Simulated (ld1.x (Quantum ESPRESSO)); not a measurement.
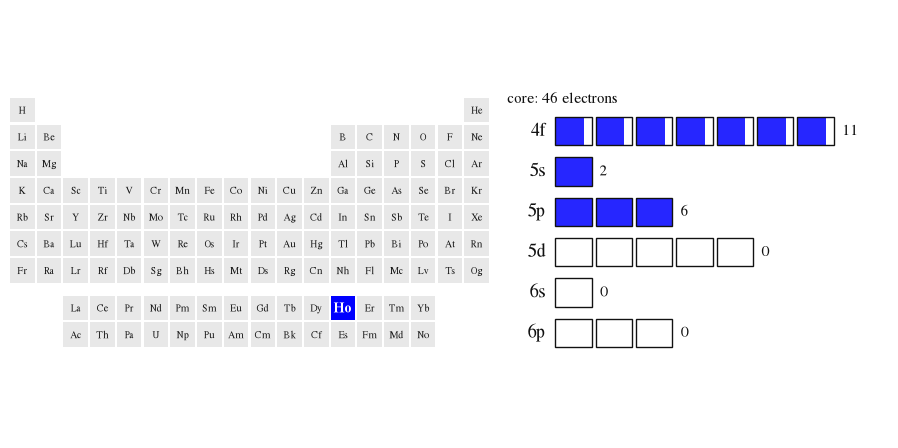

Left, the place of holmium in the periodic table; right, the valence shells of the reference configuration: a box for each of the 2l + 1 orbitals, shaded by the share of the shell that is filled, with the electron count at the right.

Pseudopotential generation: Ho (part 1 of 2)

System: holmium (Ho, Z = 67), core [Kr] 4d10, reference valence 4f11 5s2 5p6 5d0 6s0 6p0 (an ion of charge +2), valence charge 21.
Method: PAW potential, PBE, fully relativistic, made with ld1.x (Quantum ESPRESSO) 7.5.

### Input
```
 &input
   title='Ho', zed=67., rel=2, dft='PBE', iswitch=3,
   config='[Xe] 4f11 5d0 6s0 6p0', rel_dist='average',
   nld=7, rlderiv=4.10, eminld=-7.0, emaxld=5.0, deld=0.02
 /
 &inputp
   pseudotype=3, lpaw=.true., tm=.true., lloc=-2, rcloc=3.20,
   nlcc=.false.,
   which_augfun='PSQ', rmatch_augfun_nc=.true.,
   file_pseudopw='Ho.UPF', file_wfcaegen='ae.wfc', file_wfcncgen='nc.wfc', file_beta='beta', file_chi='chi', file_wfcusgen='us.wfc'
 /
8
5S  1  0   2.00   0.00  2.30  2.58  0.0
6S  2  0   0.00   0.00  2.30  2.58  0.0
5P  2  1   6.00   0.00  3.28  3.76  0.0
6P  3  1   0.00   0.00  3.28  3.76  0.0
5D  3  2   0.00   0.00  2.24  3.00  0.0
5D  3  2   0.00   0.35  2.24  3.00  0.0
4F  4  3  11.00   0.00  1.54  1.88  0.0
4F  4  3   0.00   3.80  1.54  1.88  0.0
 &test
   configts(1)='4f11 5s2 5p6 5d0 6s0 6p0'
 /
```

### Input of the test run
```
 &input
   title='Ho', zed=67., rel=2, dft='PBE', iswitch=2,
   config='[Xe] 4f11 5d0 6s0 6p0', rel_dist='average'
 /
 &test
   file_pseudo='Ho.UPF', nconf=8,
   configts(1)='4f11 5s2 5p6 5d0 6s0 6p0',
   configts(2)='4f11 5s2 5p6 5d0 6s2 6p0',
   configts(3)='4f11 5s2 5p6 5d0 6s1 6p0',
   configts(4)='4f10 5s2 5p6 5d0 6s0 6p0',
   configts(5)='4f11 5s1 5p6 5d0 6s2 6p0',
   configts(6)='4f10 5s2 5p6 5d1 6s1 6p0',
   configts(7)='4f11 5s2 5p6 5d0 6s1.5 6p0',
   configts(8)='4f12 5s2 5p6 5d0 6s0 6p0'
 /
```

Hardware: 1 CPU thread, shared host.

Launched with:
```bash
ld1.x < Ho.in > Ho.out
```

### The program's output
```
     Program LD1 v.7.5
     --------------------------- All-electron run ----------------------------

     Ho
     dirac relativistic calculation

     atomic number is 67.00
     dft =PBE   lsd =0 sic =0 latt =0  beta=0.20 tr2=1.0E-14
     Exchange-correlation= PBE
                           (   1   4   3   4   0   0   0)
     mesh =1265 r(mesh) =  99.01857 a.u. xmin = -7.00 dx = 0.01250
     1 Ry =  13.60569312 eV, c = 137.03599908

     n l j   nl                  e(Ry)          e(Ha)          e(eV)
     Spin orbit split results
     1 0 0.5 1S 1( 2.00)     -4075.5857     -2037.7928    -55451.1679
     2 0 0.5 2S 1( 2.00)      -682.1805      -341.0903     -9281.5390
     2 1 0.5 2P 1( 2.00)      -649.2743      -324.6372     -8833.8272
     2 1 1.5 2P 1( 4.00)      -586.2864      -293.1432     -7976.8330
     3 0 0.5 3S 1( 2.00)      -153.1561       -76.5781     -2083.7952
     3 1 0.5 3P 1( 2.00)      -138.7730       -69.3865     -1888.1029
     3 1 1.5 3P 1( 4.00)      -125.6161       -62.8081     -1709.0947
     4 0 0.5 4S 1( 2.00)       -31.0814       -15.5407      -422.8846
     4 1 0.5 4P 1( 2.00)       -25.3725       -12.6862      -345.2104
     4 1 1.5 4P 1( 4.00)       -22.4230       -11.2115      -305.0811
     3 2 1.5 3D 1( 4.00)      -100.9841       -50.4921     -1373.9590
     3 2 2.5 3D 1( 6.00)       -98.1098       -49.0549     -1334.8513
     5 0 0.5 5S 1( 2.00)        -4.7449        -2.3725       -64.5582
     5 1 0.5 5P 1( 2.00)        -3.2084        -1.6042       -43.6521
     5 1 1.5 5P 1( 4.00)        -2.8373        -1.4187       -38.6040
     4 2 1.5 4D 1( 4.00)       -13.0325        -6.5162      -177.3156
     4 2 2.5 4D 1( 6.00)       -12.4975        -6.2488      -170.0372
     4 3 2.5 4F 1( 4.71)        -1.3088        -0.6544       -17.8068
     4 3 3.5 4F 1( 6.29)        -1.2367        -0.6184       -16.8267
     5 2 1.5 5D 1( 0.00)        -1.0085        -0.5042       -13.7211
     5 2 2.5 5D 1( 0.00)        -0.9834        -0.4917       -13.3800
     6 0 0.5 6S 1( 0.00)        -1.0801        -0.5400       -14.6950
     6 1 0.5 6P 1( 0.00)        -0.7839        -0.3919       -10.6655
     6 1 1.5 6P 1( 0.00)        -0.7377        -0.3689       -10.0370
     Averaged results
     1 0     1S 1( 2.00)     -4075.5857     -2037.7928    -55451.1679
     2 0     2S 1( 2.00)      -682.1805      -341.0903     -9281.5390
     2 1     2P 1( 6.00)      -607.2824      -303.6412     -8262.4977
     3 0     3S 1( 2.00)      -153.1561       -76.5781     -2083.7952
     3 1     3P 1( 6.00)      -130.0018       -65.0009     -1768.7641
     4 0     4S 1( 2.00)       -31.0814       -15.5407      -422.8846
     4 1     4P 1( 6.00)       -23.4062       -11.7031      -318.4575
     3 2     3D 1(10.00)       -99.2595       -49.6298     -1350.4944
     5 0     5S 1( 2.00)        -4.7449        -2.3725       -64.5582
     5 1     5P 1( 6.00)        -2.9610        -1.4805       -40.2867
     4 2     4D 1(10.00)       -12.7115        -6.3557      -172.9485
     4 3     4F 1(11.00)        -1.2676        -0.6338       -17.2468
     5 2     5D 1( 0.00)        -0.9934        -0.4967       -13.5164
     6 0     6S 1( 0.00)        -1.0801        -0.5400       -14.6950
     6 1     6P 1( 0.00)        -0.7531        -0.3766       -10.2465

     final scf error:  4.6E-15 reached in  27 iterations

     Etot =  -25255.595759 Ry,  -12627.797879 Ha, -343619.885532 eV

     Ekin =   27794.096470 Ry,   13897.048235 Ha,  378157.947207 eV
     Encl =  -62320.168290 Ry,  -31160.084145 Ha, -847909.085131 eV
     Eh   =    9813.497652 Ry,    4906.748826 Ha,  133519.437514 eV
     Exc  =    -543.021591 Ry,    -271.510795 Ha,   -7388.185122 eV

     normalization and overlap integrals

     s(1S/1S) =  1.000000  <r> =   0.0207  <r2> =    0.0006  r(max) =   0.0132
     s(2S/2S) =  1.000000  <r> =   0.0875  <r2> =    0.0091  r(max) =   0.0749
     s(2P/2P) =  1.000000  <r> =   0.0729  <r2> =    0.0066  r(max) =   0.0569
     s(2P/2P) =  1.000000  <r> =   0.0801  <r2> =    0.0078  r(max) =   0.0621
     s(3S/3S) =  1.000000  <r> =   0.2294  <r2> =    0.0603  r(max) =   0.2113
     s(3P/3P) =  1.000000  <r> =   0.2191  <r2> =    0.0559  r(max) =   0.1985
     s(3P/3P) =  1.000000  <r> =   0.2326  <r2> =    0.0628  r(max) =   0.2113
     s(4S/4S) =  1.000000  <r> =   0.5188  <r2> =    0.3041  r(max) =   0.4821
     s(4P/4P) =  1.000000  <r> =   0.5286  <r2> =    0.3183  r(max) =   0.4881
     s(4P/4P) =  1.000000  <r> =   0.5596  <r2> =    0.3565  r(max) =   0.5131
     s(3D/3D) =  1.000000  <r> =   0.2054  <r2> =    0.0496  r(max) =   0.1687
     s(3D/3D) =  1.000000  <r> =   0.2095  <r2> =    0.0515  r(max) =   0.1708
     s(5S/5S) =  1.000000  <r> =   1.2764  <r2> =    1.8353  r(max) =   1.1420
     s(5P/5P) =  1.000000  <r> =   1.4381  <r2> =    2.3518  r(max) =   1.2465
     s(5P/5P) =  1.000000  <r> =   1.5429  <r2> =    2.7081  r(max) =   1.3268
     s(4D/4D) =  1.000000  <r> =   0.5903  <r2> =    0.4048  r(max) =   0.5196
     s(4D/4D) =  1.000000  <r> =   0.6013  <r2> =    0.4200  r(max) =   0.5261
     s(4F/4F) =  1.000000  <r> =   0.8330  <r2> =    0.9423  r(max) =   0.5196
     s(4F/4F) =  1.000000  <r> =   0.8516  <r2> =    0.9920  r(max) =   0.5261
     s(5D/5D) =  1.000000  <r> =   2.4241  <r2> =    6.9155  r(max) =   1.8829
     s(5D/5D) =  1.000000  <r> =   2.4816  <r2> =    7.2395  r(max) =   1.9306
     s(6S/6S) =  1.000000  <r> =   3.3443  <r2> =   12.4966  r(max) =   3.0277
     s(6P/6P) =  1.000000  <r> =   3.9831  <r2> =   17.7766  r(max) =   3.5619
     s(6P/6P) =  1.000000  <r> =   4.1907  <r2> =   19.6747  r(max) =   3.7917

     ------------------------ End of All-electron run ------------------------

     --------------------- Generating PAW atomic setup --------------------

      Generating local potential from pseudized AE potential:
      Matching radius rcloc =   3.2000
      Enforcing V''(0)=0 (lloc=-2)

      Local pseudo, rcloc= 3.223 Estimated cut-off energy=     2.72 Ry

      Computing core charge for PAW:

       r > 0.71 : true rho core
       r < 0.71 : rho core = a sin(br)/r    a=  62.10  b=   3.64

      Integrated core pseudo-charge :  16.90

     Fully relativistic calculation: |psi|^2

     Wfc 5S LC norm =  0.99970968 SC norm =  0.00029032 missing  0.00000000
     Speed at rcutus      0.287 a.u.,  v/c =  0.002097,  (v/c)^2 = -0.00000440

     Wfc 6S LC norm =  0.99995408 SC norm =  0.00004495 missing  0.00000097
     Speed at rcutus      0.599 a.u.,  v/c =  0.004374,  (v/c)^2 =  0.00001914

     Wfc 5P LC norm =  0.99977288 SC norm =  0.00022712 missing  0.00000000
     Speed at rcutus      0.077 a.u.,  v/c =  0.000565,  (v/c)^2 = -0.00000032

     Wfc 5P LC norm =  0.99980211 SC norm =  0.00019788 missing  0.00000001
     Speed at rcutus      0.099 a.u.,  v/c =  0.000719,  (v/c)^2 = -0.00000052

     Wfc 6P LC norm =  0.99996623 SC norm =  0.00003351 missing  0.00000026
     Speed at rcutus      0.413 a.u.,  v/c =  0.003012,  (v/c)^2 =  0.00000907

     Wfc 6P LC norm =  0.99996852 SC norm =  0.00002909 missing  0.00000239
     Speed at rcutus      0.424 a.u.,  v/c =  0.003096,  (v/c)^2 =  0.00000959

     Wfc 5D LC norm =  0.99992260 SC norm =  0.00007736 missing  0.00000004
     Speed at rcutus      0.430 a.u.,  v/c =  0.003141,  (v/c)^2 =  0.00000986

     Wfc 5D LC norm =  0.99992644 SC norm =  0.00007286 missing  0.00000070
     Speed at rcutus      0.446 a.u.,  v/c =  0.003257,  (v/c)^2 =  0.00001061

     Wfc 4F LC norm =  0.99939448 SC norm =  0.00060552 missing  0.00000000
     Speed at rcutus      0.445 a.u.,  v/c =  0.003249,  (v/c)^2 =  0.00001056

     Wfc 4F LC norm =  0.99941020 SC norm =  0.00058979 missing  0.00000001
     Speed at rcutus      0.469 a.u.,  v/c =  0.003421,  (v/c)^2 =  0.00001170
      Wfc-us  5S rcutus= 2.574  Estimated cut-off energy=     8.79 Ry
      Wfc-us  6S rcutus= 2.574  Estimated cut-off energy=    18.06 Ry
      Wfc-us  5P rcutus= 3.745  Estimated cut-off energy=     6.65 Ry
      Wfc-us  5P rcutus= 3.745  Estimated cut-off energy=     6.56 Ry
      Wfc-us  6P rcutus= 3.745  Estimated cut-off energy=     5.41 Ry
      Wfc-us  6P rcutus= 3.745  Estimated cut-off energy=     5.33 Ry
      Wfc-us  5D rcutus= 2.990  Estimated cut-off energy=    12.99 Ry
      Wfc-us  5D rcutus= 2.990  Estimated cut-off energy=    12.96 Ry
      Wfc-us  5D rcutus= 2.990  Estimated cut-off energy=    23.54 Ry
      Wfc-us  5D rcutus= 2.990  Estimated cut-off energy=    23.34 Ry
      Wfc-us  4F rcutus= 1.859  Estimated cut-off energy=    46.59 Ry
      Wfc-us  4F rcutus= 1.859  Estimated cut-off energy=    46.50 Ry
      Wfc-us  4F rcutus= 1.859  Estimated cut-off energy=    45.48 Ry
      Wfc-us  4F rcutus= 1.859  Estimated cut-off energy=    45.40 Ry

     Required augmentation: PSQ   radius:    3.760000

     Q pseudized with Bessel functions
     Expected ecutrho=     248.0629 due to l1=  3   l2=  3

     Estimated PAW energy = -831.426332 Ryd

     The PAW screened D coefficients
    -3.65479    -0.24691     0.00000     0.00000     0.00000     0.00000
     0.00000     0.00000     0.00000     0.00000     0.00000     0.00000
     0.00000     0.00000
    -0.24691    -1.03450     0.00000     0.00000     0.00000     0.00000
     0.00000     0.00000     0.00000     0.00000     0.00000     0.00000
     0.00000     0.00000
     0.00000     0.00000    -3.10047     0.00000    -0.31533     0.00000
     0.00000     0.00000     0.00000     0.00000     0.00000     0.00000
     0.00000     0.00000
     0.00000     0.00000     0.00000    -2.66442     0.00000    -0.36442
     0.00000     0.00000     0.00000     0.00000     0.00000     0.00000
     0.00000     0.00000
     0.00000     0.00000    -0.31533     0.00000     0.31186     0.00000
     0.00000     0.00000     0.00000     0.00000     0.00000     0.00000
     0.00000     0.00000
     0.00000     0.00000     0.00000    -0.36442     0.00000     0.25059
     0.00000     0.00000     0.00000     0.00000     0.00000     0.00000
     0.00000     0.00000
     0.00000     0.00000     0.00000     0.00000     0.00000     0.00000
    -0.81877     0.00000    -0.67129     0.00000     0.00000     0.00000
     0.00000     0.00000
     0.00000     0.00000     0.00000     0.00000     0.00000     0.00000
     0.00000    -0.76698     0.00000    -0.63533     0.00000     0.00000
     0.00000     0.00000
     0.00000     0.00000     0.00000     0.00000     0.00000     0.00000
    -0.67129     0.00000    -1.66753     0.00000     0.00000     0.00000
     0.00000     0.00000
     0.00000     0.00000     0.00000     0.00000     0.00000     0.00000
     0.00000    -0.63533     0.00000    -1.44642     0.00000     0.00000
     0.00000     0.00000
     0.00000     0.00000     0.00000     0.00000     0.00000     0.00000
     0.00000     0.00000     0.00000     0.00000    -2.51171     0.00000
     1.16145     0.00000
     0.00000     0.00000     0.00000     0.00000     0.00000     0.00000
     0.00000     0.00000     0.00000     0.00000     0.00000    -2.48102
     0.00000     1.16985
     0.00000     0.00000     0.00000     0.00000     0.00000     0.00000
     0.00000     0.00000     0.00000     0.00000     1.16145     0.00000
    -0.38002     0.00000
     0.00000     0.00000     0.00000     0.00000     0.00000     0.00000
     0.00000     0.00000     0.00000     0.00000     0.00000     1.16985
     0.00000    -0.35666

     The PAW descreened D coefficients (US)
    -1.41403    -1.45464     0.00000     0.00000     0.00000     0.00000
     0.00000     0.00000     0.00000     0.00000     0.00000     0.00000
     0.00000     0.00000
    -1.45464    -2.32334     0.00000     0.00000     0.00000     0.00000
     0.00000     0.00000     0.00000     0.00000     0.00000     0.00000
     0.00000     0.00000
     0.00000     0.00000    -0.00506     0.00000     0.39596     0.00000
     0.00000     0.00000     0.00000     0.00000     0.00000     0.00000
     0.00000     0.00000
     0.00000     0.00000     0.00000     0.68663     0.00000    -0.06041
     0.00000     0.00000     0.00000     0.00000     0.00000     0.00000
     0.00000     0.00000
     0.00000     0.00000     0.39596     0.00000     0.30871     0.00000
     0.00000     0.00000     0.00000     0.00000     0.00000     0.00000
     0.00000     0.00000
     0.00000     0.00000     0.00000    -0.06041     0.00000     0.53488
     0.00000     0.00000     0.00000     0.00000     0.00000     0.00000
     0.00000     0.00000
     0.00000     0.00000     0.00000     0.00000     0.00000     0.00000
    -0.80257     0.00000    -0.17929     0.00000     0.00000     0.00000
     0.00000     0.00000
     0.00000     0.00000     0.00000     0.00000     0.00000     0.00000
     0.00000    -0.82776     0.00000    -0.22858     0.00000     0.00000
     0.00000     0.00000
     0.00000     0.00000     0.00000     0.00000     0.00000     0.00000
    -0.17929     0.00000    -1.10777     0.00000     0.00000     0.00000
     0.00000     0.00000
     0.00000     0.00000     0.00000     0.00000     0.00000     0.00000
     0.00000    -0.22858     0.00000    -1.02977     0.00000     0.00000
     0.00000     0.00000
     0.00000     0.00000     0.00000     0.00000     0.00000     0.00000
     0.00000     0.00000     0.00000     0.00000     0.26573     0.00000
     1.96621     0.00000
     0.00000     0.00000     0.00000     0.00000     0.00000     0.00000
     0.00000     0.00000     0.00000     0.00000     0.00000     0.26674
     0.00000     2.00806
     0.00000     0.00000     0.00000     0.00000     0.00000     0.00000
     0.00000     0.00000     0.00000     0.00000     1.96621     0.00000
    -0.21850     0.00000
     0.00000     0.00000     0.00000     0.00000     0.00000     0.00000
     0.00000     0.00000     0.00000     0.00000     0.00000     2.00806
     0.00000    -0.18176

     ------------------- End of pseudopotential generation -------------------
```

(Continued in part 2.) Outcome of the run: generated; ld1.x warns of wrong node counts.

Cost: the calculation behind this took 4.1 s on one thread (processor not recorded).
